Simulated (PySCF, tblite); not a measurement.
# CH₇B₂NO: infrared bands, NMR shifts, spin-spin couplings, electronic excitations, core binding energies and K edges in gas and solvents, part 2 of 3

tblite 0.8.0 and PySCF 2.14.0. Atoms count from 0. The steps go on from the part before.

### Step 6. J couplings: B3LYP/pcJ-1

What the job is given:

```
{"job": {"kind": "j", "xc": "B3LYP", "basis": "pcJ-1"}, "charge": 0, "multiplicity": 1}
B      2.044874     0.681611     0.955346
O      1.100257    -0.200992     0.652517
B      0.196275    -1.148201     0.287860
N     -1.001386    -0.800774    -0.348766
C     -1.455012     0.516331    -0.711909
H      2.022067     1.225280     2.041222
H      2.906675     0.936408     0.137950
H      0.433880    -2.309278     0.527649
H     -1.633801    -1.554106    -0.586146
H     -2.403902     0.780493    -0.214235
H     -1.607243     0.617771    -1.800200
H     -0.706204     1.261421    -0.411917
```

With the program's defaults for keys left out, this is: B3LYP/pcJ-1 indirect spin-spin coupling, non-relativistic, gas phase.

The log of the run:

```text
coarse grid: 9752 points
cycle   1  E = -221.9890722604  dE =  3.718e-01  |g| = 7.215e-01  |ddm| = 2.587e+00
cycle   2  E = -221.7699489915  dE =  2.191e-01  |g| = 1.299e+00  |ddm| = 1.327e+00
cycle   3  E = -222.0806333138  dE = -3.107e-01  |g| = 1.299e-01  |ddm| = 9.536e-01
cycle   4  E = -222.0828821136  dE = -2.249e-03  |g| = 7.601e-02  |ddm| = 1.078e-01
cycle   5  E = -222.0840268142  dE = -1.145e-03  |g| = 1.409e-02  |ddm| = 5.132e-02
cycle   6  E = -222.0840691717  dE = -4.236e-05  |g| = 3.472e-03  |ddm| = 1.110e-02
cycle   7  E = -222.0840717425  dE = -2.571e-06  |g| = 7.803e-04  |ddm| = 2.448e-03
final grid: 93432 points
cycle   8  E = -222.1286497781  dE = -1.019e-04  |g| = 6.017e-03  |ddm| = 1.525e-02
cycle   9  E = -222.1286404813  dE =  9.297e-06  |g| = 8.755e-03  |ddm| = 8.694e-03
cycle  10  E = -222.1286569720  dE = -1.649e-05  |g| = 1.164e-03  |ddm| = 5.607e-03
cycle  11  E = -222.1286571618  dE = -1.898e-07  |g| = 6.241e-04  |ddm| = 9.796e-04
cycle  12  E = -222.1286572325  dE = -7.072e-08  |g| = 1.141e-04  |ddm| = 3.608e-04
cycle  13  E = -222.1286572348  dE = -2.272e-09  |g| = 2.214e-05  |ddm| = 6.610e-05
cycle  14  E = -222.1286572349  dE = -8.941e-11  |g| = 4.572e-06  |ddm| = 2.093e-05
converged SCF energy = -222.1286572349

Indirect spin-spin couplings (Hz)
  i      j    bonds     total        FC       PSO       DSO        SD
  0 B    1 O    1    -27.078   -33.259     6.670    -0.091    -0.399
  0 B    2 B    2      7.057     7.134     0.168    -0.344     0.100
  0 B    3 N    3     -0.205    -0.239    -0.022     0.045     0.012
  0 B    5 H    1    155.609   155.628    -1.099     0.643     0.438
  0 B    6 H    1    154.637   154.658    -1.103     0.646     0.436
  0 B    7 H    3      1.233     1.264     0.522    -0.578     0.026
  0 B    8 H    4      0.750     0.777     0.583    -0.630     0.020
  0 B   11 H    5      0.155     0.068    -0.168     0.192     0.064
  1 O    2 B    1    -32.984   -36.662     3.992    -0.147    -0.167
  1 O    3 N    2      1.146     1.548    -0.736    -0.000     0.335
  1 O    4 C    3     -1.476    -1.620     0.147    -0.003         -
  1 O    5 H    2     -7.972    -8.939     0.832     0.135         -
  1 O    6 H    2     -6.557    -7.516     0.821     0.138         -
  1 O    7 H    2    -11.681   -12.108     0.331     0.096         -
  1 O    8 H    3     -5.141    -5.532     0.074     0.318         -
  2 B    3 N    1    -35.639   -37.990     2.841    -0.114    -0.375
  2 B    4 C    2     -0.489    -0.329    -0.055    -0.086    -0.019
  2 B    5 H    3      1.029     1.040     0.483    -0.521     0.026
  2 B    6 H    3      0.439     0.455     0.441    -0.481     0.024
  2 B    7 H    1    164.295   163.947    -1.090     1.108     0.331
  2 B    8 H    2      4.136     5.255    -0.349    -0.653    -0.117
  2 B    9 H    3      2.844     2.897     0.471    -0.514    -0.011
  2 B   10 H    3      2.890     2.944     0.470    -0.513    -0.010
  2 B   11 H    3      4.647     4.940    -0.240    -0.009    -0.045
  3 N    4 C    1    -11.854   -11.143     0.025    -0.075    -0.660
  3 N    7 H    2    -10.285   -10.618     0.270     0.065    -0.003
  3 N    8 H    1    -86.223   -82.726    -2.802    -0.338    -0.356
  3 N    9 H    2      0.428     0.556    -0.236     0.107     0.001
  3 N   10 H    2      0.423     0.551    -0.236     0.107     0.001
  3 N   11 H    2     -0.102     0.097    -0.250     0.073    -0.021
  4 C    7 H    3      5.638     5.703     0.383    -0.447         -
  4 C    8 H    2      1.320     1.289     0.596    -0.565         -
  4 C    9 H    1    141.328   139.924     0.768     0.636         -
  4 C   10 H    1    141.376   139.971     0.769     0.636         -
  4 C   11 H    1    139.376   138.015     0.662     0.699         -
  5 H    6 H    2     23.904    23.933     1.904    -1.933         -
  5 H    7 H    4     -1.266    -1.144     0.961    -1.084         -
  5 H    8 H    5     -0.331    -0.214     1.207    -1.324         -
  5 H   10 H    6      0.294     0.376     0.743    -0.826         -
  6 H    7 H    4     -1.290    -1.167     0.896    -1.019         -
  6 H    8 H    5     -0.360    -0.244     1.182    -1.298         -
  6 H    9 H    6      0.323     0.406     0.765    -0.848         -
  7 H    8 H    3      3.974     4.210    -0.009    -0.228         -
  7 H    9 H    4     -1.142    -1.049     1.352    -1.446         -
  7 H   10 H    4     -1.143    -1.049     1.353    -1.446         -
  7 H   11 H    4     -0.624    -0.474     1.372    -1.521         -
  8 H    9 H    3      2.461     2.623     1.003    -1.165         -
  8 H   10 H    3      2.411     2.574     1.012    -1.175         -
  8 H   11 H    3     16.703    16.752     3.703    -3.752         -
  9 H   10 H    2    -11.816   -11.865     2.639    -2.591         -
  9 H   11 H    2    -14.776   -14.801     2.431    -2.406         -
 10 H   11 H    2    -14.730   -14.755     2.434    -2.408         -
```

Run time: 19 s. Hardware: 1 thread of Arm Neoverse V2, shared host; peak memory 0.83 GiB.

Couplings of 1 Hz or more, nine at most for each number of bonds, with means over like pairs (isotopes 11B, 13C, 1H, 15N, 17O):

| pair | bonds | J (Hz) | Fermi contact (Hz) | dihedral (°) |
| --- | --- | --- | --- | --- |
| B2–H7 | 1 | 164.3 | 163.9 | – |
| B0–H5 | 1 | 155.1 | 155.1 | – |
| C4–H9 | 1 | 140.7 | 139.3 | – |
| N3–H8 | 1 | -86.2 | -82.7 | – |
| B2–N3 | 1 | -35.6 | -38.0 | – |
| O1–B2 | 1 | -33.0 | -36.7 | – |
| B0–O1 | 1 | -27.1 | -33.3 | – |
| N3–C4 | 1 | -11.9 | -11.1 | – |
| H5–H6 | 2 | 23.9 | 23.9 | – |
| H9–H10 | 2 | -13.8 | -13.8 | – |
| O1–H7 | 2 | -11.7 | -12.1 | – |
| N3–H7 | 2 | -10.3 | -10.6 | – |
| O1–H5 | 2 | -7.3 | -8.2 | – |
| B0–B2 | 2 | 7.1 | 7.1 | – |
| B2–H8 | 2 | 4.1 | 5.3 | – |
| C4–H8 | 2 | 1.3 | 1.3 | – |
| O1–N3 | 2 | 1.1 | 1.5 | – |
| H8–H9 | 3 | 7.2 | 7.3 | – |
| C4–H7 | 3 | 5.6 | 5.7 | 180 |
| O1–H8 | 3 | -5.1 | -5.5 | -179 |
| H7–H8 | 3 | 4.0 | 4.2 | 0 |
| B2–H9 | 3 | 3.5 | 3.6 | – |
| O1–C4 | 3 | -1.5 | -1.6 | 0 |
| B0–H7 | 3 | 1.2 | 1.3 | – |
| H5–H7 | 4 | -1.3 | -1.2 | – |

The spin-dipole term was solved for some atoms only; pairs without it lack that part.

The response was solved for the nuclei of B, C, H, N alone, so couplings that need other nuclei can be missing.

Quadrupole couplings from the field gradients of the same density:

| atom | isotope | eQq/h (MHz) | η |
| --- | --- | --- | --- |
| O1 | 17O | -5.882 | 0.70 |
| B0 | 11B | 4.147 | 0.43 |
| N3 | 14N | -3.793 | 0.62 |
| B2 | 11B | 2.662 | 0.75 |

Joined with the shifts from before (PBE0/pcSseg-1, scaled to CDCl3 for protons on carbon, raw for the others), the couplings predict the line list below for 400 MHz. H–H couplings in it are scaled by factors fitted to measured ones, so they differ from the table. Couplings to quadrupolar nuclei are left out.

1H NMR δ 5.48 (br, 2H), 4.43 (br, 1H), 2.74 (s, 3H), 2.66 (br s, 1H).

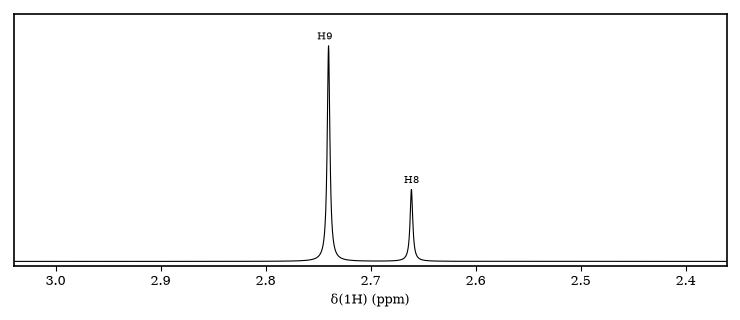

Simulated proton spectrum at 400 MHz, by exact diagonalisation of each spin system; lines 1.2 Hz wide, exchangeable protons uncoupled, protons on B, Al or Ga left out.

### Step 7. Excited states and response: wB97X-D/def2-SVPD

Settings changed since step 6:

```diff
@@ -1,2 +1,2 @@
-{"job": {"kind": "j", "xc": "B3LYP", "basis": "pcJ-1"}, "charge": 0, "multiplicity": 1}
+{"job": {"kind": "uv", "xc": "wB97X-D", "basis": "def2-SVPD", "ip": true, "dynamic": true}, "charge": 0, "multiplicity": 1}
 B      2.044874     0.681611     0.955346
```

Level: TDDFT wB97X-D/def2-SVPD, vertical, gas phase, core orbitals frozen in the response.

The log of the run:

```text
coarse grid: 9752 points
cycle   1  E = -221.7647551997  dE =  5.051e-01  |g| = 6.258e-01  |ddm| = 4.399e+00
cycle   2  E = -221.7418104585  dE =  2.294e-02  |g| = 7.628e-01  |ddm| = 1.261e+00
cycle   3  E = -221.8456451250  dE = -1.038e-01  |g| = 4.992e-02  |ddm| = 5.810e-01
cycle   4  E = -221.8460640588  dE = -4.189e-04  |g| = 3.612e-02  |ddm| = 9.920e-02
cycle   5  E = -221.8463384338  dE = -2.744e-04  |g| = 4.412e-03  |ddm| = 3.676e-02
cycle   6  E = -221.8463443429  dE = -5.909e-06  |g| = 5.752e-04  |ddm| = 1.103e-02
final grid: 93432 points
cycle   7  E = -221.8818511575  dE = -5.888e-05  |g| = 5.876e-03  |ddm| = 1.312e-01
cycle   8  E = -221.8818517820  dE = -6.245e-07  |g| = 5.933e-03  |ddm| = 2.303e-02
cycle   9  E = -221.8818590454  dE = -7.263e-06  |g| = 4.344e-04  |ddm| = 5.428e-03
cycle  10  E = -221.8818590917  dE = -4.635e-08  |g| = 2.472e-04  |ddm| = 2.192e-03
cycle  11  E = -221.8818591044  dE = -1.268e-08  |g| = 6.929e-05  |ddm| = 6.324e-04
cycle  12  E = -221.8818591056  dE = -1.170e-09  |g| = 2.092e-05  |ddm| = 1.472e-04
cycle  13  E = -221.8818591057  dE = -1.327e-10  |g| = 5.380e-06  |ddm| = 5.366e-05
converged SCF energy = -221.8818591057

Static polarisability (au): isotropic 55.800, principal 45.851 54.520 67.028

Singlet excitations
state   eV       nm        f      main configurations
  1   5.7174    216.9   0.00011   H->L 0.64, H-1->L 0.31
  2   6.8823    180.1   0.00847   H->L+1 0.72, H->L+2 0.09
  3   7.4137    167.2   0.00021   H-1->L 0.50, H->L 0.25, H->L+1 0.10
  4   7.6230    162.6   0.31383   H->L+3 0.92
  5   7.8899    157.1   0.01310   H->L+2 0.46, H-1->L+1 0.16, H->L+5 0.13
  6   8.3530    148.4   0.20289   H-2->L 0.91
  7   8.3737    148.1   0.06820   H->L+4 0.67, H-1->L+1 0.10
  8   8.6486    143.4   0.02246   H-2->L+3 0.86
  9   8.6757    142.9   0.00267   H->L+5 0.48, H-1->L+2 0.21, H->L+4 0.09
 10   8.9418    138.7   0.01097   H-1->L+1 0.48, H->L+2 0.13, H->L+4 0.11

Triplet excitations (Tamm-Dancoff, eV): 5.3256 6.3360 6.7906 7.2108
Vertical ionisation energy (delta-SCF) = 9.5030 eV
```

It took 28 s on 1 thread of Arm Neoverse V2, shared host; peak memory 0.71 GiB.

Frontier orbitals and where they lie:

| orbital | eV | atoms |
| --- | --- | --- |
| HOMO−3 | -12.73 | C4 38 %, H11 21 %, N3 15 % |
| HOMO−2 | -11.22 | O1 31 %, B2 26 %, H7 24 % |
| HOMO−1 | -10.56 | B0 24 %, O1 17 %, N3 14 % |
| HOMO | -9.21 | N3 42 %, O1 16 %, C4 9 % |
| LUMO | 1.38 | B0 42 %, O1 24 %, H6 11 % |
| LUMO+1 | 1.91 | B2 40 %, B0 20 %, C4 12 % |
| LUMO+2 | 2.47 | B0 56 %, B2 12 %, H8 8 % |

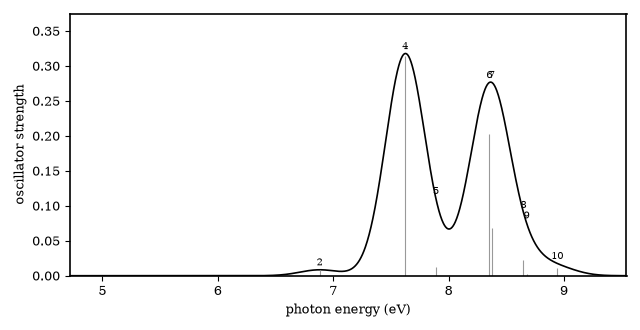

Absorption spectrum from the 10 singlet states computed; above the last one it falls off for lack of states. Lines are broadened to a width of 0.40 eV (Gaussian).

Further results of this job:

| property | computed |
| --- | --- |
| dipole moment (D) | 2.11 |
| polarisability (Å³) | 8.27 |
| HOMO–LUMO gap (eV) | 10.59 |
| −ε(HOMO) (eV) | 9.21 |
| C6 with itself (au) | 1265 |

### Step 8. NMR shieldings: KT3/pcSseg-2

Settings changed since step 7:

```diff
@@ -1,2 +1,2 @@
-{"job": {"kind": "uv", "xc": "wB97X-D", "basis": "def2-SVPD", "ip": true, "dynamic": true}, "charge": 0, "multiplicity": 1}
+{"job": {"kind": "nmr", "xc": "KT3", "basis": "pcSseg-2", "pop": false}, "charge": 0, "multiplicity": 1}
 B      2.044874     0.681611     0.955346
```

Level: GIAO KT3/pcSseg-2 NMR shielding, non-relativistic, gas phase.

The log of the run:

```text
coarse grid: 9752 points
cycle   1  E = -225.4086078524  dE =  3.597e-01  |g| = 8.478e-01  |ddm| = 2.895e+00
cycle   2  E = -224.7377934752  dE =  6.708e-01  |g| = 1.930e+00  |ddm| = 1.869e+00
cycle   3  E = -225.5369408275  dE = -7.991e-01  |g| = 2.508e-01  |ddm| = 1.522e+00
cycle   4  E = -225.5465880700  dE = -9.647e-03  |g| = 1.523e-01  |ddm| = 2.214e-01
cycle   5  E = -225.5514583260  dE = -4.870e-03  |g| = 3.840e-02  |ddm| = 1.055e-01
cycle   6  E = -225.5517968791  dE = -3.386e-04  |g| = 1.044e-02  |ddm| = 3.619e-02
cycle   7  E = -225.5518220064  dE = -2.513e-05  |g| = 2.650e-03  |ddm| = 9.017e-03
cycle   8  E = -225.5518236478  dE = -1.641e-06  |g| = 6.947e-04  |ddm| = 2.895e-03
final grid: 93432 points
cycle   9  E = -225.5697963925  dE = -3.521e-04  |g| = 8.725e-03  |ddm| = 2.375e-01
cycle  10  E = -225.5697547770  dE =  4.162e-05  |g| = 1.749e-02  |ddm| = 1.339e-02
cycle  11  E = -225.5698091034  dE = -5.433e-05  |g| = 1.633e-03  |ddm| = 8.544e-03
cycle  12  E = -225.5698096365  dE = -5.331e-07  |g| = 8.581e-04  |ddm| = 2.387e-03
cycle  13  E = -225.5698097934  dE = -1.569e-07  |g| = 3.095e-04  |ddm| = 6.742e-04
cycle  14  E = -225.5698098168  dE = -2.337e-08  |g| = 4.878e-05  |ddm| = 3.053e-04
cycle  15  E = -225.5698098173  dE = -5.301e-10  |g| = 1.428e-05  |ddm| = 5.598e-05
converged SCF energy = -225.5698098173

GIAO shielding tensors (ppm)
atom      isotropic    diamagn.    paramagn.     s11        s22        s33       span
  0 B       59.756     195.791    -136.035     19.515     57.805    101.948     82.433
  1 O       58.830     398.361    -339.531    -85.914     47.948    214.457    300.371
  2 B       80.119     198.145    -118.026     52.575     87.850     99.933     47.358
  3 N      171.288     316.854    -145.566    106.248    201.191    206.426    100.178
  4 C      153.067     240.256     -87.189    125.717    151.456    182.029     56.312
  5 H       25.957      28.941      -2.984     25.197     25.867     26.805      1.608
  6 H       25.968      29.210      -3.241     25.181     25.838     26.885      1.705
  7 H       27.022      26.862       0.160     24.509     26.640     29.916      5.407
  8 H       28.562      30.881      -2.319     22.545     28.448     34.692     12.146
  9 H       28.859      28.511       0.348     24.212     26.976     35.387     11.175
 10 H       28.859      28.740       0.119     24.214     26.978     35.383     11.169
 11 H       28.278      32.784      -4.506     24.221     28.817     31.795      7.574
```

It took 34 s on 1 thread of Arm Neoverse V2, shared host; peak memory 0.81 GiB.

In short: δ C4 28.2, B0 38.9, B2 18.5, O1 265.0, H5 5.39, H7 4.33 ppm (means over like atoms).

### Step 9. Core-electron binding energies: SCAN, X2C

Settings changed since step 8:

```diff
@@ -1,2 +1,2 @@
-{"job": {"kind": "nmr", "xc": "KT3", "basis": "pcSseg-2", "pop": false}, "charge": 0, "multiplicity": 1}
+{"job": {"kind": "xps"}, "charge": 0, "multiplicity": 1}
 B      2.044874     0.681611     0.955346
```

With the program's defaults for keys left out, this is: delta-SCF UKS SCAN, pcX-2 on the ionised atom, pcseg-1 elsewhere, spin-free X2C.

The log of the run:

```text
ground state, core basis on atom 0 (B), 136 functions
  cycle   1  E = -221.97655513  |g| = 6.58e-01
  cycle   2  E = -221.72711959  |g| = 1.29e+00
  cycle   3  E = -222.05842615  |g| = 1.80e-01
  cycle   4  E = -222.06447022  |g| = 7.02e-02
  cycle   5  E = -222.06554942  |g| = 2.21e-02
  cycle   6  E = -222.06566652  |g| = 5.19e-03
  cycle   7  E = -222.06567136  |g| = 1.58e-03
  cycle   8  E = -222.06567196  |g| = 4.58e-04
  E(ground) = -222.07891535 Eh
hole in B 1s of atom 0
  cycle   1  E = -214.43412265  |g| = 1.15e+00
  cycle   2  E = -212.64988338  |g| = 1.84e+00
  cycle   3  E = -214.52519253  |g| = 7.55e-01
  cycle   4  E = -214.78563132  |g| = 2.83e-01
  cycle   5  E = -214.79792301  |g| = 2.73e-01
  cycle   6  E = -214.82842563  |g| = 6.77e-02
  cycle   7  E = -214.83021618  |g| = 2.22e-02
  cycle   8  E = -214.83045448  |g| = 1.04e-02
  cycle   9  E = -214.83055917  |g| = 4.19e-03
  cycle  10  E = -214.83058932  |g| = 3.39e-03
  cycle  11  E = -214.83060986  |g| = 3.14e-03
  cycle  12  E = -214.83063186  |g| = 2.34e-03
  cycle  13  E = -214.83064529  |g| = 1.64e-03
  cycle  14  E = -214.83065283  |g| = 1.77e-03
  cycle  15  E = -214.83065567  |g| = 5.94e-04
  cycle  16  E = -214.83065377  |g| = 7.86e-04
  cycle  17  E = -214.83065660  |g| = 7.53e-04
  cycle  18  E = -214.83065658  |g| = 8.45e-05
  E(ion) = -214.84382745 Eh   <S^2> = 0.8620   hole on atom = 1.000   binding energy = 196.877 eV
ground state, core basis on atom 1 (O), 136 functions
  cycle   1  E = -222.10239912  |g| = 1.15e-01
  cycle   2  E = -222.09911590  |g| = 1.54e-01
  cycle   3  E = -222.10290773  |g| = 4.65e-02
  cycle   4  E = -222.10327452  |g| = 7.64e-03
  cycle   5  E = -222.10328828  |g| = 4.66e-04
  E(ground) = -222.11082839 Eh
hole in O 1s of atom 1
  cycle   1  E = -201.48373526  |g| = 2.23e+00
  cycle   2  E = -201.05459761  |g| = 2.17e+00
  cycle   3  E = -202.21203544  |g| = 4.87e-01
  cycle   4  E = -202.20521602  |g| = 4.46e-01
  cycle   5  E = -202.30351731  |g| = 4.98e-02
  cycle   6  E = -202.30466462  |g| = 8.03e-03
  cycle   7  E = -202.30469241  |g| = 2.85e-03
  cycle   8  E = -202.30469566  |g| = 1.08e-03
  cycle   9  E = -202.30469623  |g| = 4.65e-04
  E(ion) = -202.31355606 Eh   <S^2> = 0.7611   hole on atom = 1.000   binding energy = 538.711 eV
ground state, core basis on atom 2 (B), 136 functions
  cycle   1  E = -222.06520914  |g| = 1.24e-01
  cycle   2  E = -222.05854655  |g| = 2.21e-01
  cycle   3  E = -222.06755954  |g| = 1.87e-02
  cycle   4  E = -222.06759953  |g| = 1.29e-02
  cycle   5  E = -222.06763936  |g| = 2.55e-03
  cycle   6  E = -222.06764225  |g| = 3.53e-04
  E(ground) = -222.08059590 Eh
hole in B 1s of atom 2
  cycle   1  E = -214.43879175  |g| = 1.17e+00
  cycle   2  E = -213.03275682  |g| = 1.82e+00
  cycle   3  E = -214.71939190  |g| = 4.32e-01
  cycle   4  E = -214.78328507  |g| = 3.47e-01
  cycle   5  E = -214.82975937  |g| = 1.70e-01
  cycle   6  E = -214.84216884  |g| = 5.01e-02
  cycle   7  E = -214.84314197  |g| = 1.97e-02
  cycle   8  E = -214.84339825  |g| = 7.27e-03
  cycle   9  E = -214.84350729  |g| = 4.40e-03
  cycle  10  E = -214.84356140  |g| = 2.55e-03
  cycle  11  E = -214.84357237  |g| = 1.09e-03
  cycle  12  E = -214.84357298  |g| = 5.76e-04
  cycle  13  E = -214.84357335  |g| = 1.84e-04
  E(ion) = -214.85677511 Eh   <S^2> = 0.8133   hole on atom = 1.000   binding energy = 196.570 eV
ground state, core basis on atom 3 (N), 136 functions
  cycle   1  E = -222.08431397  |g| = 7.22e-02
  cycle   2  E = -222.08430519  |g| = 1.28e-02
  cycle   3  E = -222.08425332  |g| = 2.06e-02
  cycle   4  E = -222.08433800  |g| = 2.91e-03
  cycle   5  E = -222.08433785  |g| = 4.71e-04
  E(ground) = -222.09422751 Eh
hole in N 1s of atom 3
  cycle   1  E = -206.49658436  |g| = 1.86e+00
  cycle   2  E = -205.81209403  |g| = 2.10e+00
  cycle   3  E = -207.12628511  |g| = 4.41e-01
  cycle   4  E = -207.14752084  |g| = 3.63e-01
  cycle   5  E = -207.19769882  |g| = 6.57e-02
  cycle   6  E = -207.19921306  |g| = 1.80e-02
  cycle   7  E = -207.19938277  |g| = 4.33e-03
  cycle   8  E = -207.19939420  |g| = 1.13e-03
  cycle   9  E = -207.19939454  |g| = 3.89e-04
  E(ion) = -207.20782826 Eh   <S^2> = 0.7643   hole on atom = 1.000   binding energy = 405.080 eV
ground state, core basis on atom 4 (C), 136 functions
  cycle   1  E = -222.07157847  |g| = 5.61e-02
  cycle   2  E = -222.07156726  |g| = 1.31e-02
  cycle   3  E = -222.07154529  |g| = 1.67e-02
  cycle   4  E = -222.07160620  |g| = 1.41e-03
  cycle   5  E = -222.07160553  |g| = 1.78e-04
  E(ground) = -222.08284934 Eh
hole in C 1s of atom 4
  cycle   1  E = -210.79514782  |g| = 1.50e+00
  cycle   2  E = -209.31571852  |g| = 2.09e+00
  cycle   3  E = -211.15892035  |g| = 6.06e-01
  cycle   4  E = -211.28445225  |g| = 3.88e-01
  cycle   5  E = -211.34184118  |g| = 1.00e-01
  cycle   6  E = -211.34439531  |g| = 5.91e-02
  cycle   7  E = -211.34569954  |g| = 1.26e-02
  cycle   8  E = -211.34579027  |g| = 4.79e-03
  cycle   9  E = -211.34581236  |g| = 1.95e-03
  cycle  10  E = -211.34581701  |g| = 5.55e-04
  cycle  11  E = -211.34581751  |g| = 1.73e-04
  E(ion) = -211.35570941 Eh   <S^2> = 0.7701   hole on atom = 1.000   binding energy = 291.900 eV
```

It took 23 s on 1 thread of Arm Neoverse V2, shared host; peak memory 0.49 GiB.

Binding energies by hole, beside the orbital energy of the ground state; the difference holds orbital relaxation and, for a density functional, its self-interaction error:

| hole | stands for | environment | ΔSCF (eV) | −ε (eV) | ⟨S²⟩ |
| --- | --- | --- | --- | --- | --- |
| B1s on B0 | B0 | boron bonded to O, 2 H | 196.88 (doubtful) | 180.8 | 0.862 |
| O1s on O1 | O1 | oxygen bonded to 2 B | 538.71 | 517.1 | 0.761 |
| B1s on B2 | B2 | boron bonded to N, O, H | 196.57 | 180.7 | 0.813 |
| N1s on N3 | N3 | nitrogen bonded to C, B, H | 405.08 | 386.0 | 0.764 |
| C1s on C4 | C4 | methyl carbon bonded to N | 291.90 | 274.5 | 0.770 |

Doubtful: the ion did not converge, its hole moved, or its ⟨S²⟩ is well above 0.75.

[end of part 2 of 3]
